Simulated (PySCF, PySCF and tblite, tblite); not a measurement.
**C₅H₈S: a path driven as rotation about a bond, and NMR exchange**

How fast is rotation about a bond in C₅H₈S (`C=C(C)C(C)=S`), and when do the exchanging lines merge?

Programs: PySCF 2.14.0 with density-fitted response routines of our own, and tblite 0.8.0. All values are computed, except where a source is named. Atoms count from 0 throughout.

## 1. The starting structure

14 atoms, charge 0, multiplicity 1; geometry from: force field or distance geometry start.

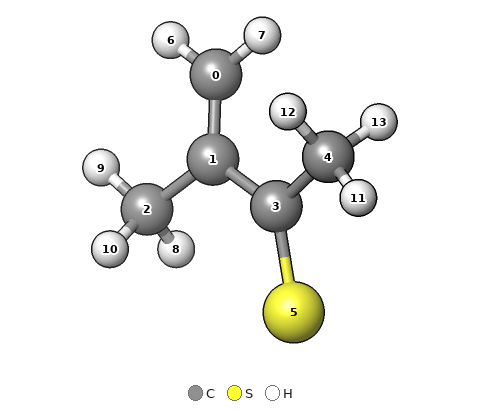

The starting geometry (carbon grey, sulfur yellow, hydrogen white), atoms numbered.

## 2. GFN2-xTB relaxation, start minimum

Job settings and geometry (Å):

```
{"job": {"xc": "GFN2-xTB", "basis": "xTB", "kind": "relax"}, "charge": 0, "multiplicity": 1}
C     -0.502700     1.440400     0.084900
C     -0.567000     0.109600    -0.037800
C     -1.871600    -0.621700     0.024700
C      0.708100    -0.690400    -0.217200
C      2.043300    -0.021800     0.070800
S      0.747000    -2.309500    -0.729000
H     -1.419100     2.029200     0.211300
H      0.414300     2.021000     0.045900
H     -2.098600    -1.095600    -0.938700
H     -2.714200     0.061600     0.249000
H     -1.878300    -1.383500     0.804500
H      2.855800    -0.745700     0.176700
H      1.988800     0.557300     1.002800
H      2.293400     0.648600    -0.770200
```

Launch:

```
$ OMP_NUM_THREADS=1 python ens_run.py task.json out
```

One launch serves the whole session.

The log of the run:

```text
step      E/eV     max force
  0    -489.13587    2.264
  1    -489.23766    1.006
  2    -489.27696    0.827
  3    -489.30127    0.464
  4    -489.31845    0.293
  5    -489.32843    0.267
  6    -489.34034    0.276
  7    -489.34525    0.178
  8    -489.34752    0.101
  9    -489.34897    0.100
 10    -489.35075    0.130
 11    -489.35262    0.147
 12    -489.35445    0.114
 13    -489.35595    0.108
 14    -489.35717    0.079
 15    -489.35816    0.074
 16    -489.35886    0.069
 17    -489.35927    0.058
 18    -489.35953    0.039
 19    -489.35973    0.039
 20    -489.35992    0.038
 21    -489.36009    0.032
 22    -489.36025    0.034
 23    -489.36046    0.047
 24    -489.36072    0.050
 25    -489.36098    0.049
 26    -489.36115    0.030
 27    -489.36126    0.031
 28    -489.36138    0.037
 29    -489.36155    0.044
 30    -489.36175    0.047
 31    -489.36196    0.042
 32    -489.36217    0.046
 33    -489.36247    0.059
 34    -489.36289    0.065
 35    -489.36335    0.069
 36    -489.36375    0.052
 37    -489.36408    0.056
 38    -489.36443    0.055
 39    -489.36486    0.065
 40    -489.36525    0.055
 41    -489.36557    0.052
 42    -489.36588    0.048
 43    -489.36618    0.049
 44    -489.36648    0.047
 45    -489.36676    0.033
 46    -489.36700    0.032
 47    -489.36720    0.051
 48    -489.36735    0.036
 49    -489.36749    0.033
 50    -489.36767    0.029
 51    -489.36781    0.033
 52    -489.36789    0.023
 53    -489.36793    0.013
 54    -489.36796    0.013
 55    -489.36800    0.018
 56    -489.36803    0.016
 57    -489.36805    0.011
 58    -489.36807    0.012
 59    -489.36810    0.017
 60    -489.36815    0.027
 61    -489.36822    0.029
 62    -489.36829    0.022
 63    -489.36836    0.022
 64    -489.36845    0.030
 65    -489.36857    0.037
 66    -489.36873    0.043
 67    -489.36888    0.035
 68    -489.36900    0.030
 69    -489.36910    0.025
 70    -489.36920    0.031
 71    -489.36931    0.033
 72    -489.36940    0.024
 73    -489.36944    0.015
 74    -489.36946    0.014
 75    -489.36947    0.016
 76    -489.36950    0.013
 77    -489.36952    0.013
 78    -489.36954    0.009
 79    -489.36955    0.007
 80    -489.36956    0.007
 81    -489.36956    0.008
 82    -489.36957    0.006
 83    -489.36957    0.003
 84    -489.36957    0.002
```

Gain 0.234 eV; displacement 0.20 Å root mean square.

## 3. Relaxed scan, rotation

Job settings and geometry (Å):

```
{"job": {"xc": "GFN2-xTB", "basis": "xTB", "coordinate": [["t", [0, 1, 3, 4], 0.25], ["t", [0, 1, 3, 5], 0.25], ["t", [2, 1, 3, 4], 0.25], ["t", [2, 1, 3, 5], 0.25]], "kind": "drive"}, "charge": 0, "multiplicity": 1}
C     -0.501430     1.444681     0.176522
C     -0.535108     0.116667     0.015475
C     -1.837731    -0.618843    -0.066682
C      0.679303    -0.677862    -0.087724
C      2.014190    -0.012063    -0.013678
S      0.606101    -2.302344    -0.284986
H     -1.411600     2.015373     0.251468
H      0.413016     2.006982     0.238765
H     -1.908883    -1.147523    -1.015699
H     -2.676096     0.065724     0.023706
H     -1.896931    -1.363536     0.725190
H      2.802551    -0.754587    -0.106983
H      2.130065     0.507766     0.937191
H      2.121875     0.719092    -0.814729
```

The log of the run:

```text
point  coordinate     E/eV
  0    -75.100     -489.36072
  1    -60.300     -489.33424
  2    -45.400     -489.29171
  3    -30.400     -489.24148
  4    -15.200     -489.19978
  5     -0.000     -489.18080
  6     15.100     -489.18410
  7     30.200     -489.20314
  8     45.200     -489.22538
  9     60.300     -489.30745
 10     75.200     -489.34370
 11     90.100     -489.35406
```

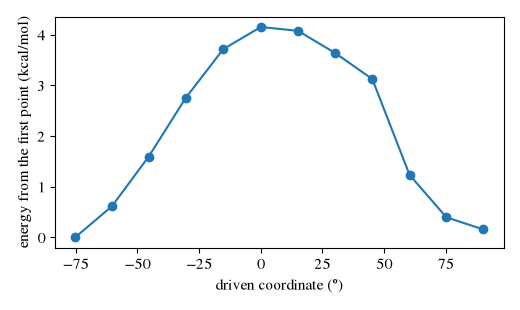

Energy along the scan.

## 4. Nudged elastic band, leg 1

Changed since step 3:

```diff
@@ -1,2 +1,2 @@
-{"job": {"xc": "GFN2-xTB", "basis": "xTB", "coordinate": [["t", [0, 1, 3, 4], 0.25], ["t", [0, 1, 3, 5], 0.25], ["t", [2, 1, 3, 4], 0.25], ["t", [2, 1, 3, 5], 0.25]], "kind": "drive"}, "charge": 0, "multiplicity": 1}
+{"job": {"xc": "GFN2-xTB", "basis": "xTB", "kind": "neb"}, "charge": 0, "multiplicity": 1}
 C     -0.501430     1.444681     0.176522
```

The log of the run:

```text
image   E - E0 / eV
  0       0.0000
  1       0.0558
  2       0.1653
  3       0.1838
  4       0.1329
  5       0.0527
  6       0.0106
```

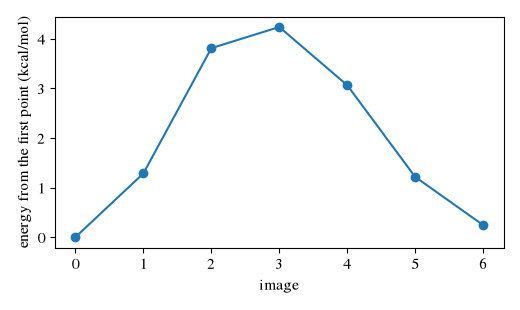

Energy along the band.

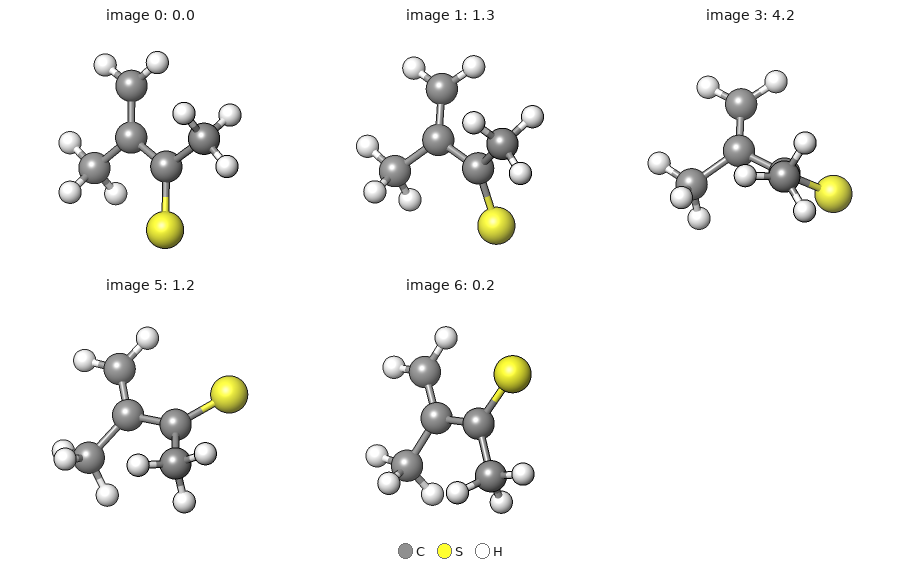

Images along the band, with energies in kcal/mol.

## 5. Saddle search, leg 1

Job settings and geometry (Å):

```
{"job": {"xc": "GFN2-xTB", "basis": "xTB", "kind": "saddle"}, "charge": 0, "multiplicity": 1}
C     -0.811712     1.555206    -0.619203
C     -0.521140     0.314834    -0.255485
C     -1.464394    -0.563160     0.513910
C      0.764034    -0.306471    -0.623828
C      1.781205    -0.491836     0.450673
S      1.058006    -0.748543    -2.161578
H     -1.745057     2.019601    -0.351799
H     -0.119589     2.151001    -1.188887
H     -1.783141    -1.393471    -0.116770
H     -2.341194     0.000044     0.821071
H     -0.982708    -0.983043     1.395067
H      2.362359    -1.395578     0.281851
H      1.329629    -0.510749     1.440152
H      2.473702     0.352165     0.414826
```

The log of the run:

```text
step      E/eV     max force
  0    -489.18580   0.0171
  1    -489.18684   0.1517
  2    -489.18639   0.0421
  3    -489.18616   0.0159
  4    -489.18650   0.0217
  5    -489.18678   0.0271
  6    -489.18701   0.0216
  7    -489.18737   0.0330
  8    -489.18775   0.0392
  9    -489.18814   0.0447
 10    -489.18859   0.0483
 11    -489.18908   0.0367
 12    -489.18975   0.0485
 13    -489.19050   0.0646
 14    -489.19157   0.0973
 15    -489.19268   0.0915
 16    -489.19349   0.0624
 17    -489.19407   0.0828
 18    -489.19450   0.0363
 19    -489.19457   0.0220
 20    -489.19006   0.3345
 21    -489.19492   0.0242
 22    -489.19502   0.0281
 23    -489.19506   0.0037
lowest wavenumbers (cm-1): -58.7 100.7 131.1 182.8 195.1 288.6
```

Point group C1; 1 imaginary mode, 59i cm⁻¹, carried by C2, C0, C4, S5. Steps downhill from it reached both ends.

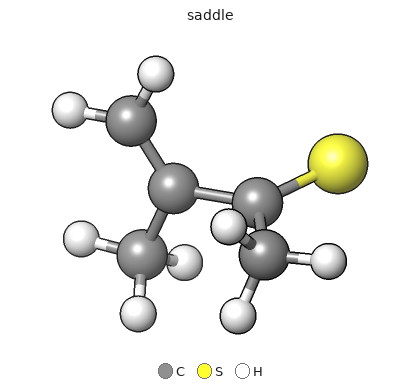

The saddle point.

## 6. Shieldings, start: B3LYP/pcSseg-1 in tetrahydrofuran

Job settings and geometry (Å):

```
{"job": {"kind": "nmr", "xc": "B3LYP", "basis": "pcSseg-1", "solvent": "tetrahydrofuran", "pop": false}, "charge": 0, "multiplicity": 1}
C     -0.501430     1.444681     0.176522
C     -0.535108     0.116667     0.015475
C     -1.837731    -0.618843    -0.066682
C      0.679303    -0.677862    -0.087724
C      2.014190    -0.012063    -0.013678
S      0.606101    -2.302344    -0.284986
H     -1.411600     2.015373     0.251468
H      0.413016     2.006982     0.238765
H     -1.908883    -1.147523    -1.015699
H     -2.676096     0.065724     0.023706
H     -1.896931    -1.363536     0.725190
H      2.802551    -0.754587    -0.106983
H      2.130065     0.507766     0.937191
H      2.121875     0.719092    -0.814729
```

The log of the run:

```text
coarse grid: 12016 points
cycle   1  E = -593.3990107647  dE =  6.094e-01  |g| = 4.225e-01  |ddm| = 3.537e+00
cycle   2  E = -593.3827134734  dE =  1.630e-02  |g| = 5.160e-01  |ddm| = 8.865e-01
cycle   3  E = -593.4444901683  dE = -6.178e-02  |g| = 1.158e-01  |ddm| = 4.757e-01
cycle   4  E = -593.4477289510  dE = -3.239e-03  |g| = 3.796e-02  |ddm| = 1.599e-01
cycle   5  E = -593.4481176464  dE = -3.887e-04  |g| = 8.992e-03  |ddm| = 5.448e-02
cycle   6  E = -593.4481388528  dE = -2.121e-05  |g| = 1.813e-03  |ddm| = 1.139e-02
cycle   7  E = -593.4481394038  dE = -5.510e-07  |g| = 7.901e-04  |ddm| = 1.895e-03
final grid: 110768 points
cycle   8  E = -593.4957253718  dE = -3.753e-05  |g| = 6.322e-03  |ddm| = 4.031e-02
cycle   9  E = -593.4957161568  dE =  9.215e-06  |g| = 8.443e-03  |ddm| = 1.327e-02
cycle  10  E = -593.4957348616  dE = -1.870e-05  |g| = 1.751e-03  |ddm| = 9.347e-03
cycle  11  E = -593.4957356897  dE = -8.281e-07  |g| = 2.085e-04  |ddm| = 1.983e-03
cycle  12  E = -593.4957356957  dE = -5.984e-09  |g| = 1.395e-04  |ddm| = 3.015e-04
cycle  13  E = -593.4957357005  dE = -4.823e-09  |g| = 3.890e-05  |ddm| = 1.745e-04
cycle  14  E = -593.4957357009  dE = -3.841e-10  |g| = 8.816e-06  |ddm| = 4.171e-05
converged SCF energy = -593.4957357009

GIAO shielding tensors (ppm)
atom      isotropic    diamagn.    paramagn.     s11        s22        s33       span
  0 C       51.245     255.628    -204.384    -52.085     56.289    149.530    201.616
  1 C       26.102     260.004    -233.902    -87.158     17.766    147.698    234.856
  2 C      154.618     245.551     -90.933    140.854    152.635    170.365     29.511
  3 C      -82.457     258.846    -341.303   -244.609   -139.606    136.842    381.451
  4 C      142.081     247.697    -105.617    123.381    123.822    179.039     55.658
  5 S     -494.577    1058.935   -1553.512  -1773.585   -294.414    584.268   2357.853
  6 H       25.365      30.929      -5.564     22.924     24.099     29.073      6.149
  7 H       25.374      32.832      -7.458     23.860     23.907     28.356      4.496
  8 H       29.432      29.445      -0.012     25.335     28.920     34.042      8.708
  9 H       29.938      29.491       0.447     25.754     29.367     34.694      8.940
 10 H       29.428      29.458      -0.030     25.312     28.947     34.026      8.714
 11 H       28.599      29.390      -0.791     24.536     29.724     31.537      7.002
 12 H       28.403      29.976      -1.573     24.654     28.449     32.105      7.451
 13 H       28.404      29.967      -1.563     24.660     28.444     32.109      7.449
```

Run time: 16 s. Hardware: 1 thread of Intel Xeon Platinum 8488C, shared host; peak memory 0.77 GiB.

This run: HOMO -6.14 eV, LUMO -2.69 eV; dipole 4.04 D.

## 7. Shieldings, saddle of leg 1: B3LYP/pcSseg-1 in tetrahydrofuran

Job settings and geometry (Å):

```
{"job": {"kind": "nmr", "xc": "B3LYP", "basis": "pcSseg-1", "solvent": "tetrahydrofuran", "pop": false}, "charge": 0, "multiplicity": 1}
C     -0.720131     1.567563    -0.584154
C     -0.514857     0.304058    -0.248079
C     -1.512566    -0.530874     0.499294
C      0.729917    -0.401571    -0.616754
C      1.809915    -0.449413     0.406661
S      0.884089    -1.103467    -2.073994
H     -1.631974     2.078426    -0.326355
H      0.012496     2.134002    -1.133336
H     -1.771735    -1.409712    -0.090172
H     -2.413873     0.041725     0.699342
H     -1.092828    -0.873980     1.444503
H      2.675084    -0.990354     0.032109
H      1.445128    -0.932948     1.313762
H      2.101336     0.566546     0.677173
```

The log of the run:

```text
coarse grid: 12016 points
cycle   1  E = -593.3870753795  dE =  6.099e-01  |g| = 4.497e-01  |ddm| = 3.447e+00
cycle   2  E = -593.3557435443  dE =  3.133e-02  |g| = 5.929e-01  |ddm| = 9.176e-01
cycle   3  E = -593.4352411294  dE = -7.950e-02  |g| = 1.521e-01  |ddm| = 5.478e-01
cycle   4  E = -593.4412326696  dE = -5.992e-03  |g| = 3.839e-02  |ddm| = 1.876e-01
cycle   5  E = -593.4416282320  dE = -3.956e-04  |g| = 9.258e-03  |ddm| = 4.947e-02
cycle   6  E = -593.4416511409  dE = -2.291e-05  |g| = 1.273e-03  |ddm| = 1.303e-02
cycle   7  E = -593.4416513865  dE = -2.456e-07  |g| = 3.585e-04  |ddm| = 1.465e-03
final grid: 110768 points
cycle   8  E = -593.4893735292  dE = -2.966e-05  |g| = 6.433e-03  |ddm| = 2.521e-02
cycle   9  E = -593.4893619072  dE =  1.162e-05  |g| = 9.026e-03  |ddm| = 1.354e-02
cycle  10  E = -593.4893831493  dE = -2.124e-05  |g| = 2.255e-03  |ddm| = 1.006e-02
cycle  11  E = -593.4893844454  dE = -1.296e-06  |g| = 2.258e-04  |ddm| = 2.144e-03
cycle  12  E = -593.4893844552  dE = -9.891e-09  |g| = 1.133e-04  |ddm| = 3.168e-04
cycle  13  E = -593.4893844582  dE = -2.912e-09  |g| = 3.555e-05  |ddm| = 1.187e-04
cycle  14  E = -593.4893844585  dE = -3.000e-10  |g| = 7.310e-06  |ddm| = 3.463e-05
converged SCF energy = -593.4893844585

GIAO shielding tensors (ppm)
atom      isotropic    diamagn.    paramagn.     s11        s22        s33       span
  0 C       68.207     251.819    -183.613    -25.110     77.839    151.891    177.002
  1 C       11.284     262.070    -250.786   -102.177     20.833    115.197    217.375
  2 C      154.264     246.032     -91.768    137.482    143.288    182.022     44.540
  3 C     -110.825     259.172    -369.997   -280.894   -186.077    134.497    415.391
  4 C      134.748     247.395    -112.647    105.905    121.348    176.991     71.086
  5 S     -451.911    1058.215   -1510.127  -1544.070   -347.900    536.236   2080.307
  6 H       26.768      31.059      -4.291     24.246     26.093     29.966      5.720
  7 H       27.000      31.689      -4.689     23.835     26.378     30.787      6.952
  8 H       29.722      29.231       0.491     26.137     28.836     34.193      8.057
  9 H       29.635      29.881      -0.246     26.701     28.081     34.124      7.423
 10 H       29.373      29.975      -0.602     25.524     28.758     33.836      8.312
 11 H       28.593      29.526      -0.933     25.595     28.491     31.693      6.098
 12 H       28.185      29.686      -1.501     25.100     28.575     30.881      5.781
 13 H       28.557      29.587      -1.029     25.658     28.354     31.660      6.002
```

Wall time 21 s (1 thread of Intel Xeon Platinum 8488C, shared host); peak memory 0.84 GiB.

This run: HOMO -6.21 eV, LUMO -2.23 eV; dipole 3.55 D.

The fields below are evaluated on a grid from the run's orbitals.

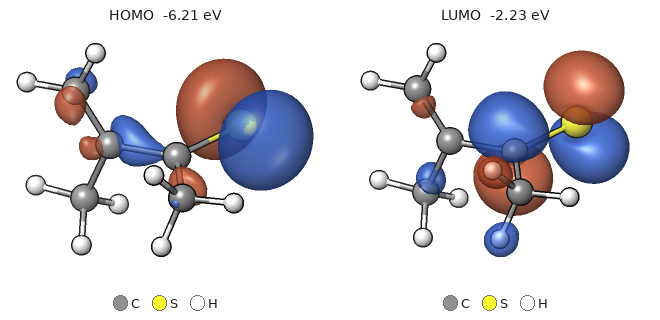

B3LYP/pcSseg-1 orbitals near the gap, drawn at the value that encloses 70 % of each; the two colours are the two signs.

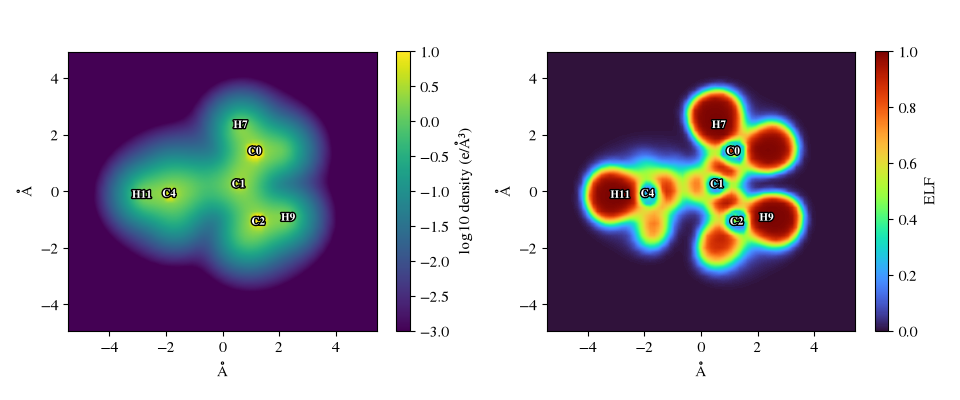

Density (left) and ELF (right) in a plane through or near 7 of the atoms.

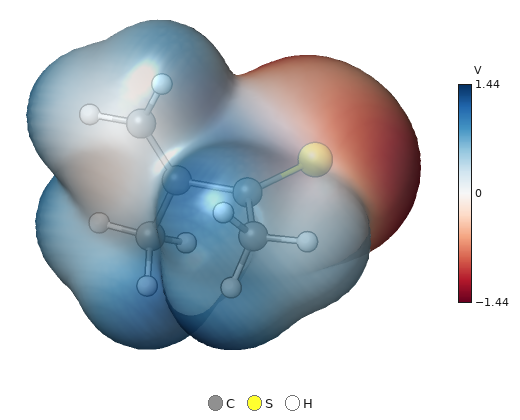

The potential that a unit positive charge feels on the 0.002 e/bohr³ surface, from -1.44 V near S5 to 1.25 V near H12.

## 8. Shieldings, end: B3LYP/pcSseg-1 in tetrahydrofuran

Job settings and geometry (Å):

```
{"job": {"kind": "nmr", "xc": "B3LYP", "basis": "pcSseg-1", "solvent": "tetrahydrofuran", "pop": false}, "charge": 0, "multiplicity": 1}
C     -1.112959     1.327814    -1.034306
C     -0.472761     0.420852    -0.287810
C     -1.208746    -0.390675     0.738246
C      0.956523     0.191752    -0.448738
C      1.614407    -0.853714     0.387125
S      1.863557     1.043426    -1.515277
H     -2.168370     1.507464    -0.926789
H     -0.590006     1.911239    -1.772556
H     -1.134564    -1.454093     0.516944
H     -2.259496    -0.114454     0.750713
H     -0.796502    -0.223433     1.732005
H      1.161019    -1.828680     0.206535
H      1.497345    -0.626413     1.446943
H      2.674260    -0.907630     0.152086
```

The log of the run:

```text
coarse grid: 12016 points
cycle   1  E = -593.3921452941  dE =  6.111e-01  |g| = 4.309e-01  |ddm| = 3.534e+00
cycle   2  E = -593.3707023469  dE =  2.144e-02  |g| = 5.444e-01  |ddm| = 9.389e-01
cycle   3  E = -593.4385433521  dE = -6.784e-02  |g| = 1.308e-01  |ddm| = 5.190e-01
cycle   4  E = -593.4428296783  dE = -4.286e-03  |g| = 3.829e-02  |ddm| = 1.783e-01
cycle   5  E = -593.4432203835  dE = -3.907e-04  |g| = 9.730e-03  |ddm| = 5.385e-02
cycle   6  E = -593.4432449769  dE = -2.459e-05  |g| = 1.740e-03  |ddm| = 1.276e-02
cycle   7  E = -593.4432454852  dE = -5.083e-07  |g| = 6.711e-04  |ddm| = 1.900e-03
final grid: 110768 points
cycle   8  E = -593.4919309997  dE = -4.475e-05  |g| = 6.384e-03  |ddm| = 3.276e-02
cycle   9  E = -593.4919218937  dE =  9.106e-06  |g| = 8.455e-03  |ddm| = 1.363e-02
cycle  10  E = -593.4919406880  dE = -1.879e-05  |g| = 1.835e-03  |ddm| = 9.797e-03
cycle  11  E = -593.4919415850  dE = -8.970e-07  |g| = 2.584e-04  |ddm| = 2.140e-03
cycle  12  E = -593.4919415969  dE = -1.183e-08  |g| = 1.370e-04  |ddm| = 3.490e-04
cycle  13  E = -593.4919416015  dE = -4.604e-09  |g| = 4.266e-05  |ddm| = 1.714e-04
cycle  14  E = -593.4919416019  dE = -4.452e-10  |g| = 1.044e-05  |ddm| = 4.260e-05
converged SCF energy = -593.4919416019

GIAO shielding tensors (ppm)
atom      isotropic    diamagn.    paramagn.     s11        s22        s33       span
  0 C       42.096     252.785    -210.690    -40.249     19.818    146.718    186.967
  1 C       28.928     259.186    -230.258    -83.779     21.305    149.257    233.036
  2 C      159.362     247.353     -87.992    147.007    152.852    178.226     31.219
  3 C      -83.119     257.752    -340.872   -254.943   -129.074    134.660    389.603
  4 C      137.908     247.555    -109.647    118.014    121.575    174.135     56.121
  5 S     -365.623    1058.695   -1424.318  -1428.064   -283.732    614.927   2042.990
  6 H       26.259      30.592      -4.333     25.026     25.265     28.488      3.462
  7 H       24.744      31.763      -7.019     21.418     23.565     29.249      7.832
  8 H       29.419      30.351      -0.933     25.712     28.517     34.027      8.315
  9 H       29.545      29.920      -0.374     25.336     28.951     34.349      9.013
 10 H       29.448      30.334      -0.886     25.767     28.496     34.081      8.314
 11 H       28.698      29.767      -1.069     24.881     29.224     31.988      7.107
 12 H       28.705      29.759      -1.054     24.857     29.270     31.989      7.132
 13 H       28.509      29.221      -0.712     24.567     29.592     31.368      6.802
```

Wall time 17 s (1 thread of Intel Xeon Platinum 8488C, shared host); peak memory 0.76 GiB.

In short: HOMO -6.12 eV, LUMO -2.69 eV; dipole 4.20 D.

[end of part 1 of 2]
